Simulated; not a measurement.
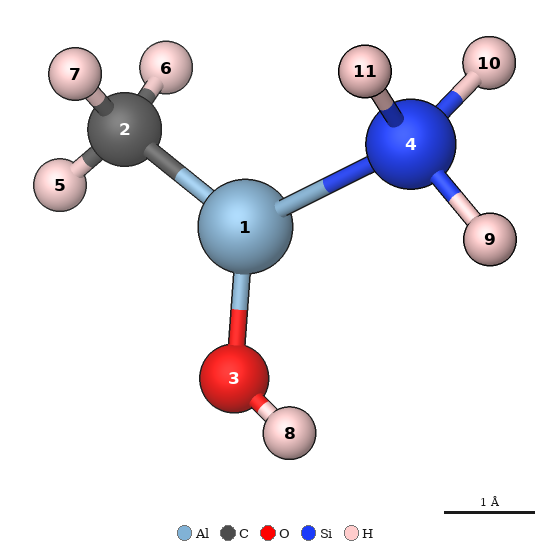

The view is orthographic, and the bar gives the scale. Computed geometry: PBE0-D4/def2-TZVP optimisation.

Reconstruct the coordinates (Å) as seen: x to the right, y up, z towards the viewer, origin at the mean of the atomic positions.

```xyz
11
CH7AlOSi
Al  -0.25  -0.49  -0.20
C   -1.60   0.59  -1.10
O   -0.38  -2.17  -0.38
Si   1.59   0.43   1.15
H   -2.32  -0.02  -1.64
H   -1.14   1.28  -1.82
H   -2.15   1.21  -0.38
H    0.24  -2.78   0.03
H    2.47  -0.63   1.72
H    2.46   1.34   0.34
H    1.08   1.24   2.29
```

The PBE0-D4/def2-TZVP relaxation behind this (11 atoms in its input) took 31 s of wall time on 8 threads of Arm Neoverse V2. The host was shared with other jobs. The program was a development build.
